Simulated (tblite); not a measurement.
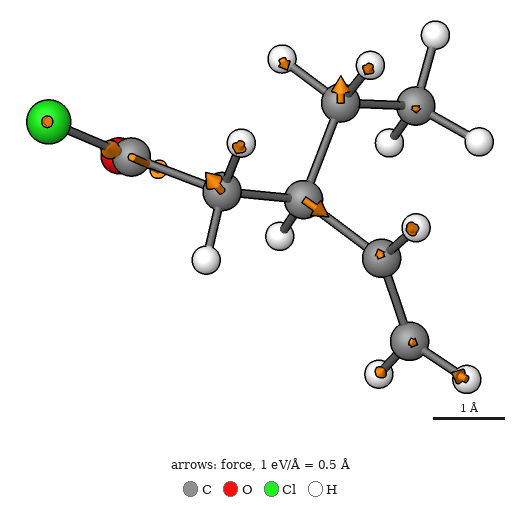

Starting geometry of C7H11ClO with the computed forces as orange arrows. The picture is a ball-and-stick view, seen at a tilt.

Level of theory: GFN2-xTB geometry optimisation, gas phase (tblite 0.8.0). 

### Is this structure relaxed? If not, where do the atoms go?

It isn't relaxed: the largest force vector, on the O atom, is 2.67 eV/Å. The final displacements follow the starting forces only in part (cosine between the two patterns 0.35). An H atom moves most after the best rigid fit: 0.12 Å. Largest moves by element: H 0.12 Å, O 0.07 Å, C 0.05 Å, Cl 0.04 Å. Among the contacts that change: C–O 1.219 → 1.182 Å, C–Cl 1.747 → 1.782 Å, C–C 1.520 → 1.490 Å, C–H 1.109 → 1.092 Å. Among the angles between lasting bonds that change: C–C–O 123.0° → 129.4°, O–C–Cl 125.0° → 119.3°, C–C–C 114.4° → 111.7°. After 41 geometry steps the energy has fallen by 14.9 kJ/mol.
